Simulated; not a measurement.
# C2H9BrSi2: what the fields show

```yaml
atoms:
  - { symbol: C, position_ang: [1.4104, 2.7305, 1.6152] }
  - { symbol: C, position_ang: [0.4459, -0.2271, 1.3053] }
  - { symbol: Br, position_ang: [-1.5344, 2.2300, 0.0572] }
  - { symbol: Si, position_ang: [0.5554, 1.4734, 0.5081] }
  - { symbol: Si, position_ang: [-0.2928, -1.6323, 0.2709] }
  - { symbol: H, position_ang: [1.4501, 3.7141, 1.1358] }
  - { symbol: H, position_ang: [2.4395, 2.4112, 1.8238] }
  - { symbol: H, position_ang: [0.8866, 2.8383, 2.5711] }
  - { symbol: H, position_ang: [1.2467, 1.3810, -0.8039] }
  - { symbol: H, position_ang: [1.4729, -0.5134, 1.5792] }
  - { symbol: H, position_ang: [-0.1150, -0.1445, 2.2457] }
  - { symbol: H, position_ang: [-0.1425, -2.9252, 0.9949] }
  - { symbol: H, position_ang: [0.4227, -1.7425, -1.0294] }
  - { symbol: H, position_ang: [-1.7358, -1.4040, 0.0074] }
```

Geometry: B3LYP/6-31G*.

Method: isolated molecule in a Gaussian basis; Kohn-Sham density functional theory, functional PBE0.

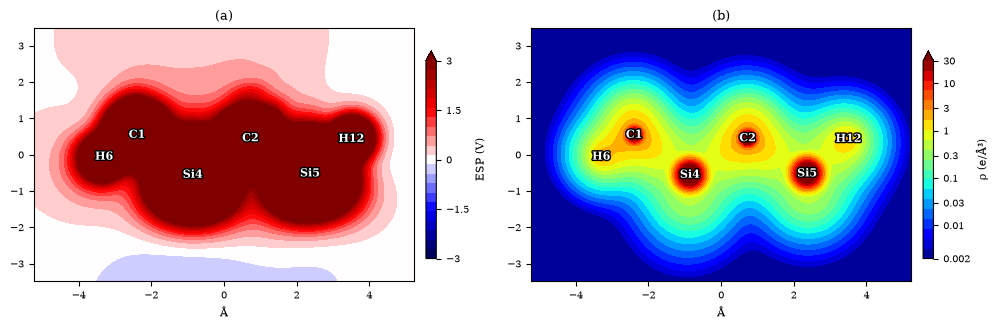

Figure 1. (a) electrostatic potential; (b) total electron density on the plane of atoms Si4, C2 and Si5.

### What does the map show?

The plane passes through C, Si and H nuclei.
C–Si (1.88 Å): ρ at the midpoint is about 0.96 e/Å³.
C–H (1.10 Å): the density is about 1.9 e/Å³ at the midpoint.
Si–H (1.49 Å): the density is about 0.77 e/Å³ at the midpoint.
In this plane, outside the dense part of the molecule, the potential is most negative (−0.4 V) near H9, which lies off the plane.

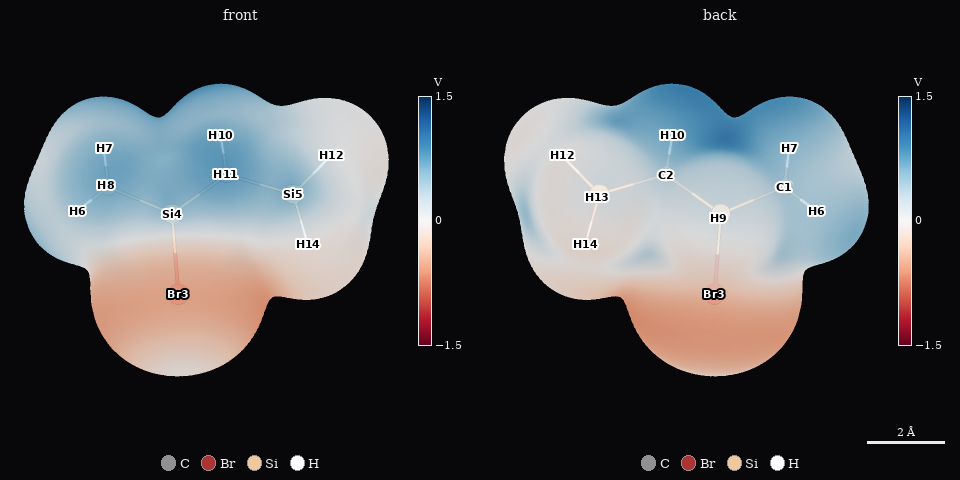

Figure 2. The electrostatic potential painted on the density surface at 0.001 e/bohr³, seen from the front and from behind; the colour scale runs from red (negative) to blue (positive).

### Where is the surface potential most negative and most positive?

The most negative region (about −0.6 V) lies over Br3, the most positive (about +1.0 V) over Si4 and H10.

### What dipole moment does the calculation give?

Its dipole moment is 2.56 D.

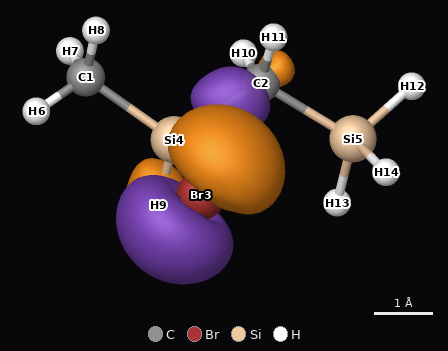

Figure 3. The HOMO−1 at ±0.15 Å⁻³ᐟ² (orange and purple are the two phases), seen at a tilt.

### What is the character of this orbital?

By Hirshfeld shares it lies mainly on Br3 (about 75 %), Si4 (about 10 %) and C2 (about 5 %); largely a lone pair of Br3. Its energy is −8.15 eV.

The run behind this (14 atoms in its input) took 20 s on 2 threads of Intel Xeon at 2.5 GHz (Skylake/Cascade Lake). Command: `dft run input.yaml --threads 2 --pin off --max-ram 4350MiB --events-out events.jsonl --progress --plain --runs-dir runs`. The host was shared, so the time is rough. The program was a development build.
